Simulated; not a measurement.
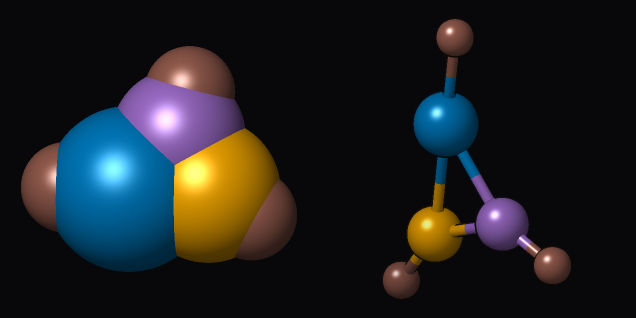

Both panels show the same species. Colours: boron orange, carbon purple, silicon blue, hydrogen brown.

What is the molecular formula?

Answer. CH₃BSi, 6 atoms: 1 carbon, 3 hydrogen, 1 boron and 1 silicon.

How many sets of symmetry-equivalent atoms are there?

Answer. 6: 1 B, 1 C, 1 Si, 1 H, 1 H, 1 H.

How many bonds of each kind are drawn?

Answer. 1 C–B, 1 C–Si, 1 B–Si, 1 B–H, 1 C–H, 1 Si–H.

Write the SMILES.

Answer. B1C=[SiH]1

The parts below concern this one geometry. Atoms keep their numbers from picture to picture. The computed structure is the end point of a PBE0-D4/def2-TZVP optimisation. No frequency run is at hand to confirm it as a minimum.

Shape

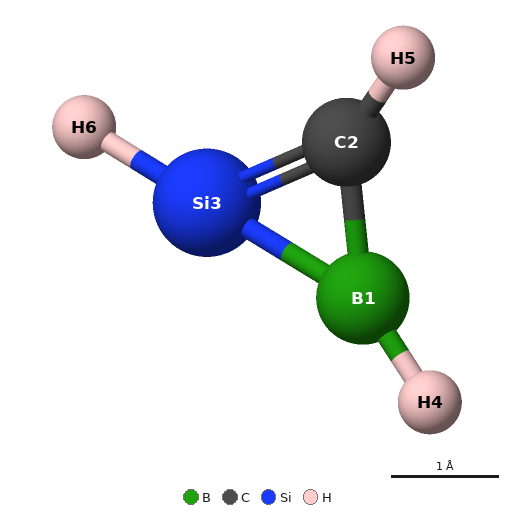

Numbered structure. No frequency run is at hand to confirm it as a minimum.

Which atoms are bonded, and how long are the bonds?

```csv
bond,length (Å),order
B1–C2,1.481,single
B1–Si3,1.891,single
B1–H4,1.185,single
C2–Si3,1.732,double
C2–H5,1.083,single
Si3–H6,1.490,single
```

Dipole moment

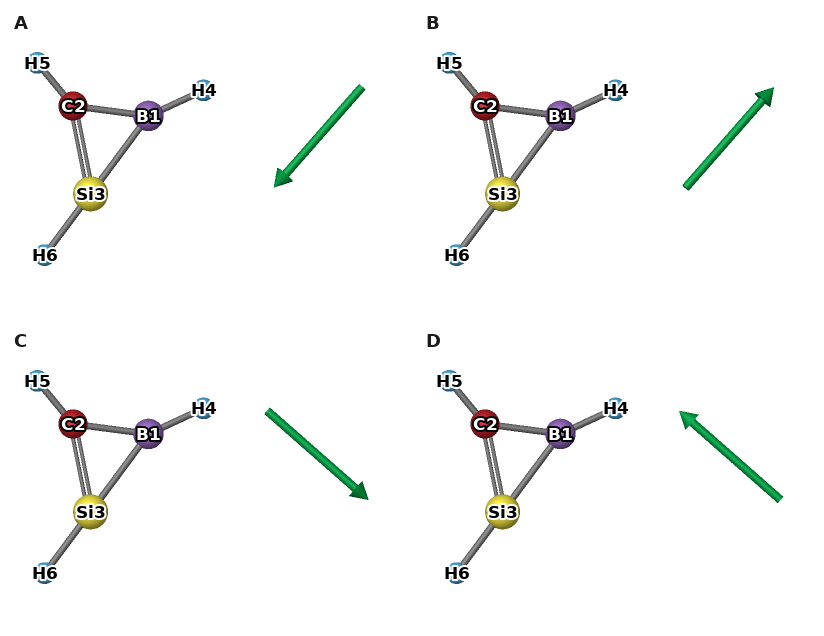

The same molecule four times, each with an arrow. No frequency run is at hand to confirm it as a minimum. Method: RKS PBE0-D4/def2-TZVP.

Which arrow points along the dipole moment, from the negative to the positive end?

Answer. A. The dipole moment is 1.44 D; it points from the side of H4 to the side of H6 (the outermost atoms at the two ends).

Electronic properties

No frequency run is at hand to confirm it as a minimum. Properties computed with RKS PBE0-D4/def2-TZVPP.

Predict the main results.

- HOMO energy (Kohn–Sham orbital): −7.11 eV
- LUMO energy (Kohn–Sham orbital): −1.55 eV
- HOMO–LUMO gap: 5.56 eV

Charges

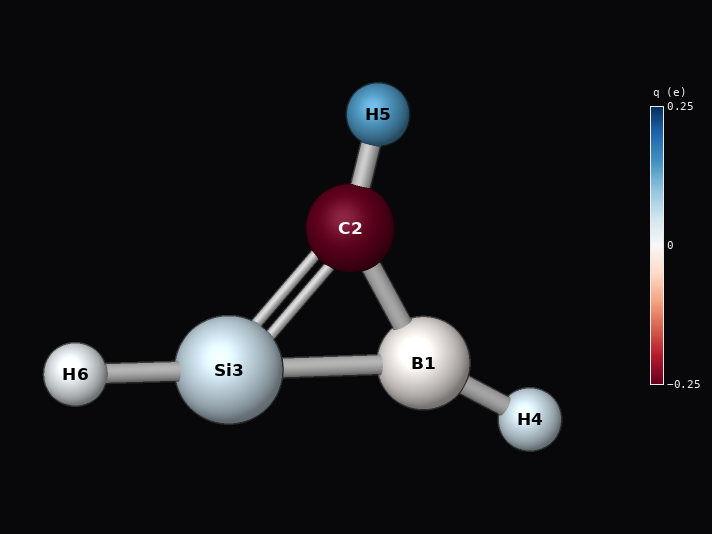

Atoms are coloured by their Mulliken charges. No frequency run is at hand to confirm it as a minimum. Method: RKS PBE0-D4/def2-TZVP.

List the Mulliken charges.

```json
{"atom": "B1", "value (e)": "−0.01"}
{"atom": "C2", "value (e)": "−0.25"}
{"atom": "Si3", "value (e)": "0.05"}
{"atom": "H4", "value (e)": "0.05"}
{"atom": "H5", "value (e)": "0.14"}
{"atom": "H6", "value (e)": "0.02"}
```

Mulliken values depend strongly on the basis set and can even reverse the polarity of a bond.

Wall times with 6 atoms in the input: PBE0-D4/def2-TZVPP, 1.7 s; PBE0-D4/def2-TZVP relaxation, 13 s. They ran on 2 threads of Arm Neoverse V1. Launch command: `dft run in.yaml --threads 2 --pin off --events-out ev --progress --plain --max-ram 4352MiB`. Each time covers all that its run computed. The hosts were shared, and the program was a development build.
